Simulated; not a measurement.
# Calculations on AlH5S

Part 1: Relaxation

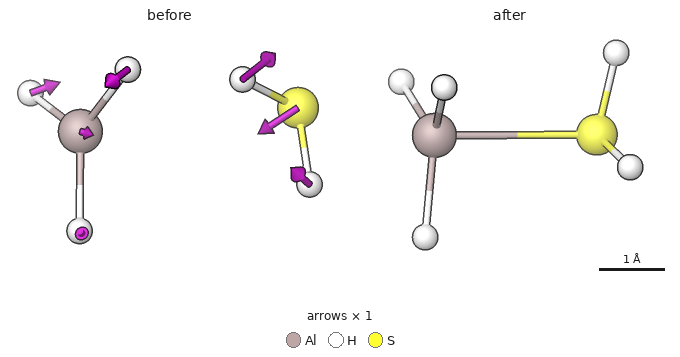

The structure of AlH$_{5}$S before (left) and after (right) a relaxation, at one scale. The purple arrows give the displacements, at their true length.

Style: ball-and-stick. Shown face on.

The run was meant to prepare an end point of a later path (reaction) calculation, from a guessed geometry; whether the relaxed structure still is that end point isn't judged here.

All numbers below come from an electronic-structure code, RKS B3LYP/def2-SVP. (no spin polarisation; force threshold 0.03 eV/Å; at most 50 steps)

> Describe what moved and what it gained.

After 15 accepted moves (19 points after the start) the energy has fallen by 9.99 kcal/mol. The largest force component goes from 0.65 to 0.029 eV/Å. The line search rejected the trial steps at points 7, 12, 14, 17 of the run, counted from 0. The forces were under the threshold at step 6 (counted from 0), but the run went on from there. The largest move after the best rigid fit is that of an H atom, 1.00 Å. Largest moves by element: H 1.00 Å, S 0.77 Å, Al 0.24 Å. Some distances before and after: Al–S 3.451 → 2.627 Å, H–S 1.385 → 1.355 Å, Al–H 1.571 → 1.596 Å. New bonds form, among them: Al–S (3.45 → 2.63 Å). Bond angles that change, for instance: H–Al–H 121.7° → 119.4°.

Part 2: Relaxation

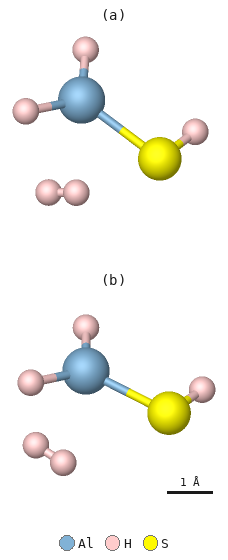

The structure of AlH₅S before (top) and after (bottom) a relaxation, at one scale.

A ball-and-stick model, seen at a tilt.

The run was meant to prepare an end point of a later path (reaction) calculation, from a guessed geometry; whether the relaxed structure still is that end point isn't judged here.

The calculation used an electronic-structure code, RKS B3LYP/def2-SVP. Settings: no spin polarisation; force threshold 0.03 eV/Å; at most 50 steps.

What changed between the two?

The largest move after the best rigid fit is that of the S atom, 0.41 Å. By element the largest moves are S 0.41 Å, H 0.40 Å, Al 0.17 Å. Among the contacts that change: Al–S 2.243 → 2.202 Å, H–H 0.723 → 0.763 Å, H–S 1.360 → 1.354 Å. After 8 accepted moves (10 points after the start) the energy has fallen by 3.27 kcal/mol. Largest force component: 1.7 eV/Å at the start, 0.016 eV/Å at the end. The line search rejected the trial steps at points 3, 8 of the run, counted from 0. The run took 18 s on 1 thread of Arm Neoverse V1 (shared host), peak memory 0.11 GiB.

Limits of the set-up: the start holds two separate molecules, 2.5 Å apart at their closest, whose relative position is a soft coordinate and is computed without a dispersion correction.

Part 3: Path

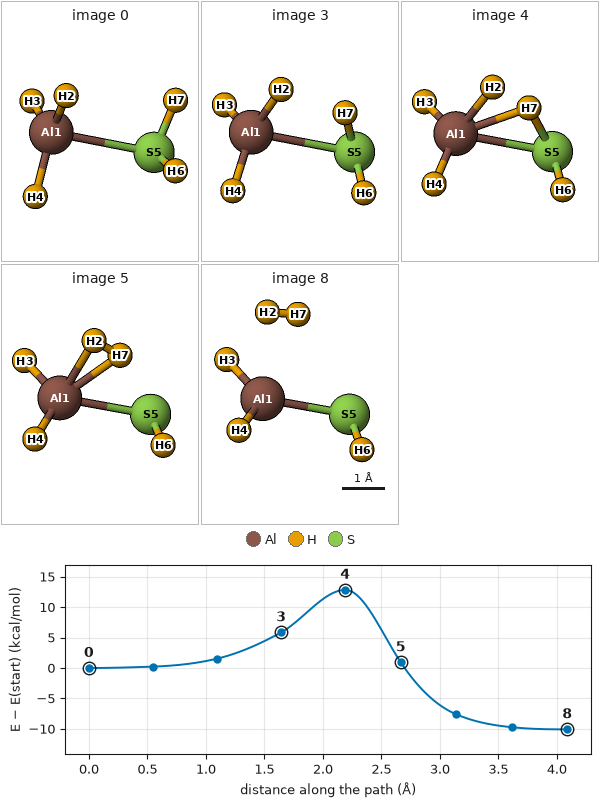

A search for the minimum-energy path of AlH$_{5}$S by the nudged elastic band. Images are numbered from 0 (start) to 8 (end). Style: ball-and-stick. Shown at a tilt.

These are results of RKS B3LYP/def2-SVP, not measurements. Settings: 7 movable images; climbing image; force threshold 0.05 eV/Å; iteration limit 60; starting path through a guess of the saddle point.

Question: Describe the mechanism and the energy profile.

Answer: The energy climbs by 12.8 kcal/mol to image 4 and then falls by 22.9 kcal/mol, so the end point sits at −10.1 kcal/mol. Breaking: Al1–H2 (1.60 → 1.71 at the top → 2.62 Å), S5–H7 (1.36 → 1.61 at the top → 3.37 Å). Forming: H2–H7 (3.25 → 1.17 at the top → 0.76 Å). The band is converged.

Cost: 2.2 min on 1 thread of Arm Neoverse V1, with other jobs on the host, peak memory 0.11 GiB.
